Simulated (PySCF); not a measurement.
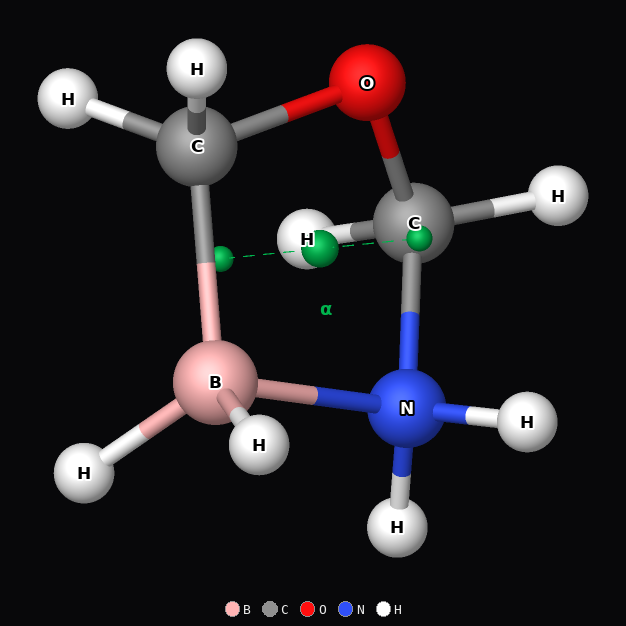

The small points mark where nucleus-independent chemical shifts (NICS) were computed: at the centre of each lettered ring and 1 Å above and below it. The geometry was computed by an optimisation with PBE0-D3(BJ)/def2-SVP. No frequency run is at hand to confirm it as a minimum. Method: GIAO PBE0/cc-pVTZ NMR shielding, non-relativistic, gas phase (PySCF 2.14.0).

Give NICS(0), NICS(1) and the out-of-plane component NICS(1)zz for each ring (means of the two sides).

```
ring  members  NICS(0)  NICS(1)  NICS(1)zz
   α    C2BNO     −7.3     −3.3       −6.1
```

Values in ppm.

### What do the values say about the ring currents?

Ring α: weak, as in a non-aromatic ring. NICS is one index among several.

Timing: the PBE0/cc-pVTZ NMR shielding run behind this (13 atoms in its input) took 28 s of wall time on one thread of Arm Neoverse V1, with a peak memory of 0.89 GiB. The host was shared, so the time is rough.
